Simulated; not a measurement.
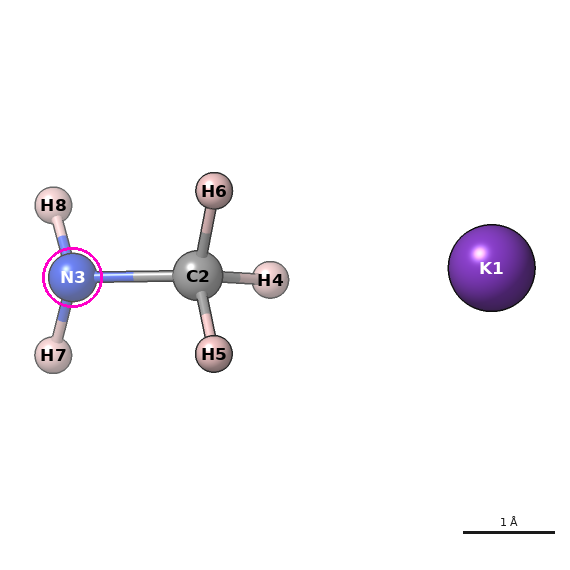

Orthographic view. Distant atoms are faded towards the background colour. The species has charge +1 and is a spin singlet. The geometry was computed by an optimisation with PBE-D4/def2-SVP. No frequency run is at hand to confirm it as a minimum.

Which atoms are bonded to the circled atom?

Answer. The circled atom is N3; it is bonded to C2, H7, H8.

Of C2 and H4, which is nearer the viewer?

Answer. C2; the bond to H4 points away from the viewer, so it looks shorter than its 1.13 Å.

Which atom is nearest the viewer?

Answer. K1, 1.4 Å in front of the mean position.

Run time: the run behind this (8 atoms in its input) needed 16 s (wall time) on 2 threads of Intel Xeon Platinum 8488C. The host was shared with other jobs. The program was a development build.
